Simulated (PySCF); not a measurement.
## EPR calculation of C₅H₁₂BN₂

The run: EPR calculation of C₅H₁₂BN₂, multiplicity 2, SMILES CC(C)N1B[N]CC1. Method and program: UKS B3LYP, pcH-1 on B C H N, non-relativistic, mean-field spin-orbit, GIAO (PySCF 2.14.0).

It belongs to a series of runs on one base structure; here: H removed from N.

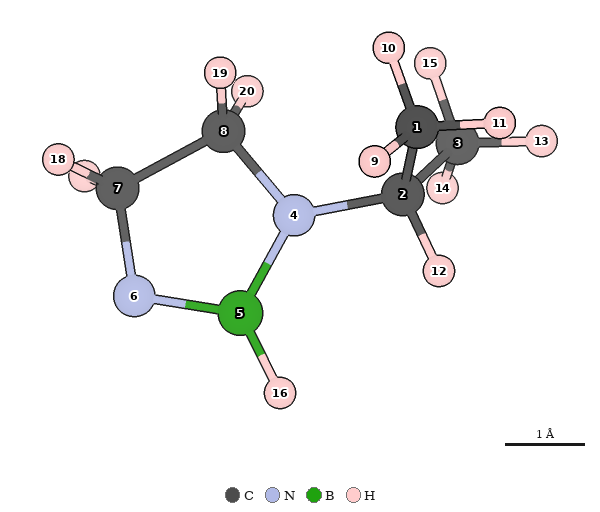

*The input geometry (ball-and-stick view, seen at a tilt; atoms are numbered from 1 in the order of the input).*

Bond lengths as drawn: B–H 1.16 Å, B–N 1.41 to 1.42 Å, C–C 1.53 to 1.55 Å, C–H 1.09 to 1.10 Å and C–N 1.41 to 1.44 Å.

## The input
```
{"job": {"kind": "epr", "basis": "pcH-1"}, "charge": 0, "multiplicity": 2}
C      1.494637    -1.459052    -0.078111
C      1.041824    -0.070793    -0.549339
C      1.815112     1.022873     0.197396
N     -0.381691     0.095969    -0.426651
B     -1.347544     0.273302    -1.458446
N     -2.623168     0.380552    -0.874337
C     -2.507230     0.266280     0.523942
C     -1.010588     0.082159     0.869056
H      0.905964    -2.230416    -0.569021
H      1.380744    -1.560836     0.998917
H      2.542097    -1.608450    -0.326272
H      1.260575     0.018435    -1.619370
H      2.869797     0.964565    -0.058159
H      1.442574     2.004901    -0.084316
H      1.717378     0.903210     1.274177
H     -1.092866     0.317985    -2.593397
H     -2.931385     1.158596     1.005073
H     -3.112661    -0.582365     0.872413
H     -0.828529    -0.863895     1.392040
H     -0.640188     0.897659     1.501369
```

The first line tells a small driver script what to run in PySCF; the rest is the geometry in Å.

Hardware: 1 CPU thread, shared host.

Launch command:
```bash
OMP_NUM_THREADS=1 python <driver script> task.json out
```

## The program's output
```
UKS, coarse grid
  cycle   1  E = -332.04167523  |g| = 4.07e-01
  cycle   2  E = -331.92979668  |g| = 6.45e-01
  cycle   3  E = -332.12784282  |g| = 1.48e-01
  cycle   4  E = -332.13639812  |g| = 7.52e-02
  cycle   5  E = -332.13904723  |g| = 2.06e-02
  cycle   6  E = -332.13928168  |g| = 8.80e-03
  cycle   7  E = -332.13933836  |g| = 3.24e-03
  cycle   8  E = -332.13934849  |g| = 1.35e-03
  cycle   9  E = -332.13935004  |g| = 4.22e-04
UKS, final grid
  cycle   1  E = -332.13932850  |g| = 4.98e-04
  cycle   2  E = -332.13932815  |g| = 1.06e-03
  cycle   3  E = -332.13932868  |g| = 1.24e-04
  cycle   4  E = -332.13932869  |g| = 7.62e-05
  cycle   5  E = -332.13932869  |g| = 2.89e-05
E = -332.13932869 Eh   <S^2> = 0.7623 (exact 0.7500)
g shifts (ppm)      1          2          3
  rmc          -218       -218       -218
  gc            -13         42         32
  oz_so          37       2243       7039
  total        -193       2067       6853
hyperfine (MHz)  atom isotope    a_iso     a_fc   dipolar eigenvalues
    0   13C      12.65      12.65     -1.91     -1.63      3.54
    1   13C      -9.82      -9.82     -1.22     -0.12      1.33
    2   13C      11.03      11.03     -1.75     -1.47      3.23
    3   14N      14.01      14.01    -14.49    -13.78     28.27
    4   11B     -25.23     -25.23     -7.69     -0.53      8.22
    5   14N      22.32      22.32    -32.37    -32.10     64.47
    6   13C     -29.59     -29.59     -3.47      1.58      1.89
    7   13C     -13.37     -13.37     -0.71      0.07      0.64
    8    1H      -1.36      -1.36     -2.21     -0.84      3.05
    9    1H      -1.22      -1.22     -1.79     -0.72      2.51
   10    1H       2.15       2.15     -1.38     -0.77      2.16
   11    1H       0.82       0.82     -2.38     -2.23      4.61
   12    1H       1.63       1.63     -1.32     -0.77      2.08
   13    1H      -1.28      -1.28     -2.15     -0.92      3.07
   14    1H      -1.10      -1.10     -1.70     -0.77      2.47
   15    1H       1.30       1.30     -4.77     -2.55      7.32
   16    1H     131.69     131.69     -5.71     -3.12      8.83
   17    1H     137.29     137.29     -5.73     -3.14      8.87
   18    1H      45.14      45.14     -3.27     -1.28      4.55
   19    1H      46.86      46.86     -3.26     -1.30      4.56
```

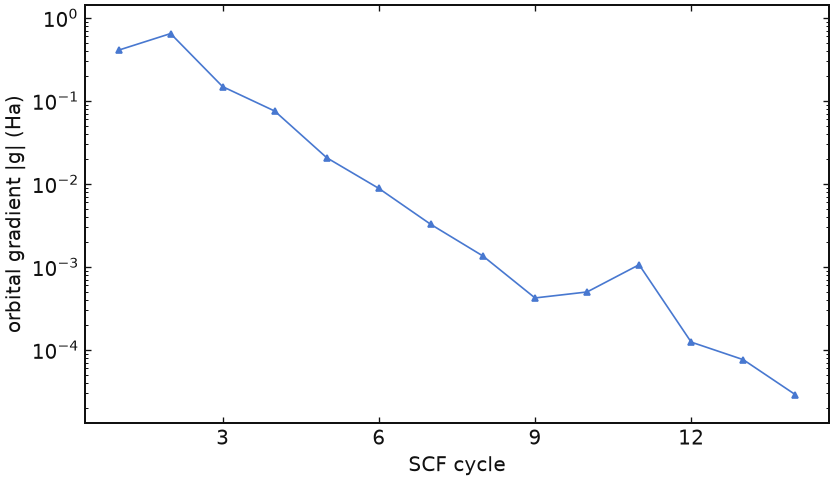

*Convergence of the self-consistent field: orbital gradient |g| against the SCF cycle.*

All cycles printed in the log are drawn one after another.

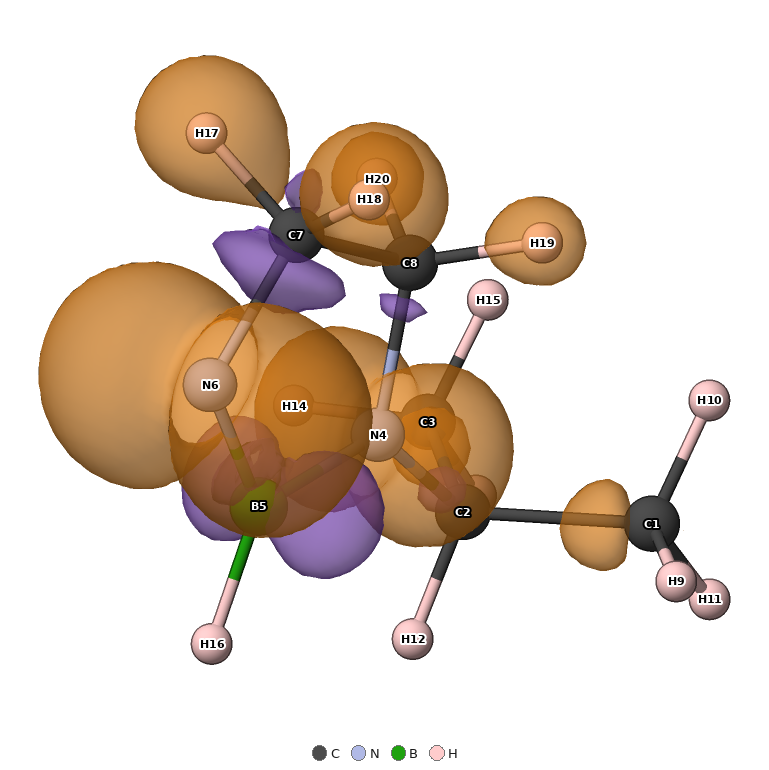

*Isosurfaces of the spin density (α minus β) at +0.015 (orange) and −0.015 e/Å³ (purple), seen at an oblique angle.*

The unpaired spin (1 electron) lies mostly on N6 (about 0.6) and N4 (about 0.2), in electrons by Hirshfeld's partition.

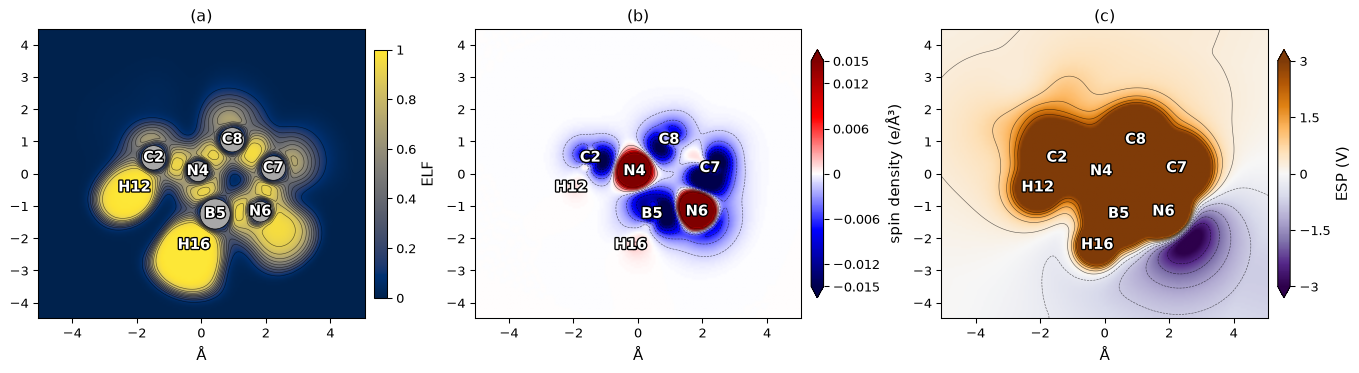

*(a) electron localisation function; (b) spin density; (c) electrostatic potential on the plane of atoms C2, N4 and B5. Grey discs, where drawn, cover atomic cores.*

B–N (1.41 Å): the ELF peaks at about 0.95 between the atoms, which marks a polar covalent bond. C–N (1.41 Å): the ELF peaks at about 0.90 between the atoms, which marks a shared electron pair. C–C (1.55 Å): the ELF peaks at about 0.95 between the atoms (a covalent bond). C–H (1.10 Å): the ELF climbs to about 1 towards the hydrogen, as it does in any bond to H; a covalent bond by its length. B–H (1.16 Å): the ELF climbs to about 1 towards the hydrogen (a covalent bond by its length). The unpaired spin (1 electron) lies mostly on N6 (about 0.6) and N4 (about 0.2), in electrons by Hirshfeld's partition.

## Key numbers

| quantity | value |
| --- | --- |
| outcome | converged |
| total energy | −332.139329 hartree |
| ⟨S²⟩ | 0.762 |
| isotropic g | 2.0052 |
| wall time | 1.9 min |
| peak memory | 1.1 GiB |

Hardware used: one thread of Arm Neoverse V1. The machine was shared with other jobs.
